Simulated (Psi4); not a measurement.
# NO+ (nitrosonium) at M06-2X/aug-cc-pVTZ

Aim: the energy change on altering one bond length of NO+ (nitrosonium) at M06-2X/aug-cc-pVTZ, from 2 runs. 

The results are computed with Psi4 1.11.

### Step 1. Starting point

The species is NO+ (2 atoms), meant as a singlet with charge +1. As SMILES, `N#[O+]`. The bond length is the measured one.

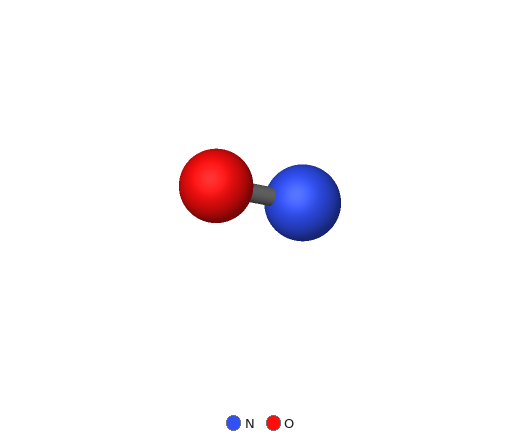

Viewed from a chosen angle; nitrogen blue, oxygen red.

### Step 2. Energy and gradient at M06-2X/aug-cc-pVTZ

run.py reads:

```python
import psi4

psi4.set_memory('1600 MB')
psi4.set_num_threads(1)
psi4.set_output_file('run.log', False)

geom = psi4.geometry("""
1 1
N
O 1 1.06322
units angstrom
symmetry c1
no_reorient
no_com
""")

psi4.set_options({
    'basis': 'aug-cc-pVTZ',
    'puream': True,
    'e_convergence': 1e-09,
    'd_convergence': 1e-08,
    'scf_type': 'pk',
    'dft_radial_points': 99,
    'dft_spherical_points': 590,
})

e_tot, wfn = psi4.gradient('m06-2x', return_wfn=True)
psi4.oeprop(wfn, 'DIPOLE', 'LOWDIN_CHARGES', 'QUADRUPOLE', title='M06-2X')
print('gradient / Eh bohr^-1')
print(e_tot.np.round(6))
print(f'energy = {wfn.energy():.10f} Eh')
```

On the command line:

```sh
$ python run.py
```

run.log:

```text
[ 0.          0.          0.04505118]]

    h
    h
    h

    -----------------------------------------------------------------------

    Memory:     1.5 GiB
    Threads:    1
                ecpint, einsums, f̶o̶r̶t̶e̶, gauxc, gcp, g̶d̶m̶a̶, geometric, g̶p̶u̶_̶d̶f̶c̶c̶,
                i̶n̶t̶e̶g̶r̶a̶t̶o̶r̶x̶x̶, i̶p̶i̶, libefp, m̶d̶i̶, m̶p̶2̶d̶, m̶r̶c̶c̶, ooo,
                o̶p̶e̶n̶f̶e̶r̶m̶i̶o̶n̶p̶s̶i̶4̶, pcmsolver, p̶s̶i̶4̶f̶o̶c̶k̶c̶i̶, p̶s̶i̶x̶a̶s̶,
                p̶y̶e̶i̶n̶s̶u̶m̶s̶, r̶e̶s̶p̶, s̶i̶m̶i̶n̶t̶, s̶n̶s̶m̶p̶2̶,
                v̶2̶r̶d̶m̶_̶c̶a̶s̶s̶c̶f̶

gradient() will perform analytic gradient computation.

   => Loading Basis Set <=

    Name: AUG-CC-PVTZ
    Role: ORBITAL
    Keyword: BASIS

         ---------------------------------------------------------
                                   SCF
                              RKS Reference
                        1 Threads,   1525 MiB Core
         ---------------------------------------------------------

  ==> Geometry <==

    Molecular point group: c1
    Full point group: C_inf_v

    Geometry (in Angstrom), charge = 1, multiplicity = 1:

       Center              X                  Y                   Z               Mass
    ------------   -----------------  -----------------  -----------------  -----------------
         N            0.000000000000     0.000000000000    -0.566908446262    14.003074004430
         O            0.000000000000     0.000000000000     0.496311553738    15.994914619570

  Running in c1 symmetry.

  Rotational constants: A = ************  B =      1.99727  C =      1.99727 [cm^-1]
  Rotational constants: A = ************  B =  59876.68531  C =  59876.68531 [MHz]
  Nuclear repulsion =   27.871864522413055

  Charge       = 1
  Multiplicity = 1
  Electrons    = 14
  Nalpha       = 7
  Nbeta        = 7

  ==> Algorithm <==

  SCF Algorithm Type is PK.
  DIIS enabled.
  MOM disabled.
  Fractional occupation disabled.
  Guess Type is SAD.
  Energy threshold   = 1.00e-09
  Density threshold  = 1.00e-08
  Integral threshold = 1.00e-12

  ==> Primary Basis <==

  Basis Set: AUG-CC-PVTZ
    Blend: AUG-CC-PVTZ
    Number of shells: 28
    Number of basis functions: 92
    Number of Cartesian functions: 110
    Spherical Harmonics?: true
    Max angular momentum: 3

  ==> DFT Potential <==

   => LibXC <=

    Version 7.1.2

   => Composite Functional: M06-2X <=

    Deriv               =              1
    GGA                 =           TRUE
    Meta                =           TRUE

    Exchange Hybrid     =           TRUE
    MP2 Hybrid          =          FALSE

   => Exchange Functionals <=

    1.0000   XC_HYB_MGGA_X_M06_2X

   => Exact (HF) Exchange <=

    0.5400               HF

   => Correlation Functionals <=

    1.0000   XC_MGGA_C_M06_2X

   => LibXC Density Thresholds  <==

    XC_MGGA_C_M06_2X:  1.00E-12
    XC_HYB_MGGA_X_M06_2X:  1.00E-15

   => Molecular Quadrature <=

    Radial Scheme          =       TREUTLER
    Pruning Scheme         =           NONE
    Nuclear Scheme         =       TREUTLER

    Blocking Scheme        =         OCTREE
    BS radius alpha        =              1
    Pruning alpha          =              1
    Radial Points          =             99
    Spherical Points       =            590
    Total Points           =         115259
    Total Blocks           =            937
    Max Points             =            256
    Max Functions          =             92
    Weights Tolerance      =       1.00E-15

  ==> Integral Setup <==

  Using in-core PK algorithm.
   Calculation information:
      Number of atoms:                   2
      Number of AO shells:              28
      Number of primitives:             60
      Number of atomic orbitals:       110
      Number of basis functions:        92

      Integral cutoff                 1.00e-12
      Number of threads:                 1

  Performing in-core PK
  Using 18305562 doubles for integral storage.
  We computed 82621 shell quartets total.
  Whereas there are 82621 unique shell quartets.

  ==> DiskJK: Disk-Based J/K Matrices <==

    J tasked:                  Yes
    K tasked:                  Yes
    wK tasked:                  No
    Memory [MiB]:              546
    Schwarz Cutoff:          1E-12

  Cached 50.1% of DFT collocation blocks in 0.355 [GiB].

  Minimum eigenvalue in the overlap matrix is 2.4345727848E-04.
  Reciprocal condition number of the overlap matrix is 4.8924552603E-05.
    Using symmetric orthogonalization.

  ==> Pre-Iterations <==

  SCF Guess: Superposition of Atomic Densities via on-the-fly atomic UHF (no occupation information).

   -------------------------
    Irrep   Nso     Nmo
   -------------------------
     A         92      92
   -------------------------
    Total      92      92
   -------------------------

  ==> Iterations <==

                        Total Energy        Delta E     RMS |[F,P]|

   @RKS iter SAD:  -129.58985813679129   -1.29590e+02   0.00000e+00
   @RKS iter   1:  -129.51926255029298    7.05956e-02   2.39006e-03 DIIS/ADIIS
   @RKS iter   2:  -129.53753184081896   -1.82693e-02   1.67053e-03 DIIS/ADIIS
   @RKS iter   3:  -129.54144047130569   -3.90863e-03   1.17581e-03 DIIS/ADIIS
   @RKS iter   4:  -129.54504222989272   -3.60176e-03   1.45586e-04 DIIS/ADIIS
   @RKS iter   5:  -129.54509376415038   -5.15343e-05   7.69086e-06 DIIS
   @RKS iter   6:  -129.54509395959261   -1.95442e-07   9.06096e-07 DIIS
   @RKS iter   7:  -129.54509396222306   -2.63046e-09   1.12630e-07 DIIS
   @RKS iter   8:  -129.54509396227701   -5.39444e-11   2.62423e-08 DIIS
   @RKS iter   9:  -129.54509396227866   -1.64846e-12   1.91360e-09 DIIS
  Energy and wave function converged.

  ==> Post-Iterations <==

   Electrons on quadrature grid:
      Ntotal   =   14.0000000183 ; deviation = 1.832e-08

    Orbital Energies [Eh]
    ---------------------

    Doubly Occupied:

       1A    -20.265221     2A    -15.394733     3A     -1.904144
       4A     -1.197079     5A     -1.061888     6A     -1.061888
       7A     -1.002269

    Virtual:

       8A     -0.420081     9A     -0.420081    10A     -0.170018
      11A     -0.125399    12A     -0.125399    13A     -0.119750
      14A     -0.061565    15A     -0.035899    16A     -0.035899
      17A      0.053343    18A      0.070864    19A      0.070864
      20A      0.161440    21A      0.229161    22A      0.229161
      23A      0.262118    24A      0.272244    25A      0.272244
      26A      0.320655    27A      0.362878    28A      0.362878
      29A      0.438128    30A      0.438128    31A      0.444287
      32A      0.611543    33A      0.748553    34A      0.748553
      35A      0.917195    36A      0.917196    37A      0.944280
      38A      0.972556    39A      0.972556    40A      1.093256
      41A      1.093256    42A      1.179955    43A      1.179955
      44A      1.216935    45A      1.324965    46A      1.442453
      47A      1.442453    48A      1.624457    49A      1.624457
      50A      1.632459    51A      1.632459    52A      1.865294
      53A      1.938119    54A      1.938119    55A      2.115663
      56A      2.115663    57A      2.184339    58A      2.184340
      59A      2.290477    60A      2.601983    61A      2.971706
      62A      2.971706    63A      3.654383    64A      3.895237
      65A      3.895237    66A      4.016402    67A      4.016402
      68A      4.020375    69A      4.020385    70A      4.068599
      71A      4.212677    72A      4.212677    73A      4.269491
      74A      4.269493    75A      4.288772    76A      5.005230
      77A      5.017155    78A      5.017155    79A      5.578081
      80A      5.578081    81A      5.965612    82A      5.965616
      83A      6.116426    84A      6.116454    85A      6.453825
      86A      6.453825    87A      6.779323    88A      6.779323
      89A      6.793843    90A      6.963779    91A     12.930880
      92A     17.631828

    Final Occupation by Irrep:
              A
    DOCC [     7 ]
    NA   [     7 ]
    NB   [     7 ]

  @RKS Final Energy:  -129.54509396227866

   => Energetics <=

    Nuclear Repulsion Energy =             27.8718645224130555
    One-Electron Energy =                -225.0959766701083709
    Two-Electron Energy =                  74.8710421668335471
    DFT Exchange-Correlation Energy =      -7.1920239814169031
    Empirical Dispersion Energy =           0.0000000000000000
    VV10 Nonlocal Energy =                  0.0000000000000000
    Total Energy =                       -129.5450939622786564

Computation Completed

Properties will be evaluated at   0.000000,   0.000000,   0.000000 [a0]

Properties computed using the SCF density matrix

 Multipole Moments:

 ------------------------------------------------------------------------------------
     Multipole            Electronic (a.u.)      Nuclear  (a.u.)        Total (a.u.)
 ------------------------------------------------------------------------------------

 L = 1.  Multiply by 2.5417464519 to convert [e a0] to [Debye]
 Dipole X            :         -0.0000000            0.0000000           -0.0000000
 Dipole Y            :          0.0000000            0.0000000            0.0000000
 Dipole Z            :         -0.1772287            0.0040314           -0.1731973
 Magnitude           :                                                    0.1731973

 ------------------------------------------------------------------------------------

	total time  =          6 seconds =       0.10 minutes

         ------------------------------------------------------------
                                   SCF GRAD
         ------------------------------------------------------------

  ==> Geometry <==

    Molecular point group: c1
    Full point group: C_inf_v

    Geometry (in Angstrom), charge = 1, multiplicity = 1:

       Center              X                  Y                   Z               Mass
    ------------   -----------------  -----------------  -----------------  -----------------
         N            0.000000000000     0.000000000000    -0.566908446262    14.003074004430
         O            0.000000000000     0.000000000000     0.496311553738    15.994914619570

  Nuclear repulsion =   27.871864522413055

  ==> Basis Set <==

  Basis Set: AUG-CC-PVTZ
    Blend: AUG-CC-PVTZ
    Number of shells: 28
    Number of basis functions: 92
    Number of Cartesian functions: 110
    Spherical Harmonics?: true
    Max angular momentum: 3

  ==> DirectJKGrad: Integral-Direct SCF Gradients <==

    Gradient:                    1
    J tasked:                  Yes
    K tasked:                  Yes
    wK tasked:                  No
    Integrals threads:           1
    Schwarz Cutoff:          1E-12

  ==> DFT Potential <==

   => LibXC <=

    Version 7.1.2

   => Composite Functional: M06-2X <=

    Deriv               =              1
    GGA                 =           TRUE
    Meta                =           TRUE

    Exchange Hybrid     =           TRUE
    MP2 Hybrid          =          FALSE

   => Exchange Functionals <=

    1.0000   XC_HYB_MGGA_X_M06_2X

   => Exact (HF) Exchange <=

    0.5400               HF

   => Correlation Functionals <=

    1.0000   XC_MGGA_C_M06_2X

   => LibXC Density Thresholds  <==

    XC_MGGA_C_M06_2X:  1.00E-12
    XC_HYB_MGGA_X_M06_2X:  1.00E-15

   => Molecular Quadrature <=

    Radial Scheme          =       TREUTLER
    Pruning Scheme         =           NONE
    Nuclear Scheme         =       TREUTLER

    Blocking Scheme        =         OCTREE
    BS radius alpha        =              1
    Pruning alpha          =              1
    Radial Points          =             99
    Spherical Points       =            590
    Total Points           =         115259
    Total Blocks           =            937
    Max Points             =            256
    Max Functions          =             92
    Weights Tolerance      =       1.00E-15

  -Total Gradient:
     Atom            X                  Y                   Z
    ------   -----------------  -----------------  -----------------
       1        0.000000000000     0.000000000000    -0.045029610178
       2        0.000000000000     0.000000000000     0.045051176488

	total time  =          3 seconds =       0.05 minutes

Properties will be evaluated at   0.000000,   0.000000,   0.000000 [a0]

Properties computed using the M06-2X density matrix

 Multipole Moments:

 ------------------------------------------------------------------------------------
     Multipole            Electronic (a.u.)      Nuclear  (a.u.)        Total (a.u.)
 ------------------------------------------------------------------------------------

 L = 1.  Multiply by 2.5417464519 to convert [e a0] to [Debye]
 Dipole X            :         -0.0000000            0.0000000           -0.0000000
 Dipole Y            :          0.0000000            0.0000000            0.0000000
 Dipole Z            :         -0.1772287            0.0040314           -0.1731973
 Magnitude           :                                                    0.1731973

 L = 2.  Multiply by 1.3450342976 to convert [e a0^2] to [Debye ang]
 Quadrupole XX       :         -5.8262438            0.0000000           -5.8262438
 Quadrupole XY       :         -0.0000000            0.0000000           -0.0000000
 Quadrupole XZ       :          0.0000000            0.0000000            0.0000000
 Quadrupole YY       :         -5.8262438            0.0000000           -5.8262438
 Quadrupole YZ       :          0.0000000            0.0000000            0.0000000
 Quadrupole ZZ       :        -20.3752149           15.0709562           -5.3042586
 Traceless XX        :          4.8496570           -5.0236521           -0.1739951
 Traceless YY        :          4.8496570           -5.0236521           -0.1739951
 Traceless ZZ        :         -9.6993140           10.0473042            0.3479901

 ------------------------------------------------------------------------------------
  Lowdin Charges: (a.u.)
   Center  Symbol    Alpha    Beta     Spin     Total
       1     N     3.27771  3.27771  0.00000  0.44458
       2     O     3.72229  3.72229  0.00000  0.55542

  Total alpha =  7.00000, Total beta =  7.00000, Total charge =  1.00000
```

The script printed:

```text
gradient / Eh bohr^-1
[[ 0.        0.       -0.04503 ]
 [ 0.        0.        0.045051]]
energy = -129.5450939623 Eh
```

Wall time 10 s (1 thread of Intel Xeon 6975P-C (Granite Rapids), shared host); peak memory 0.74 GiB.

[end of part 1 of 2]
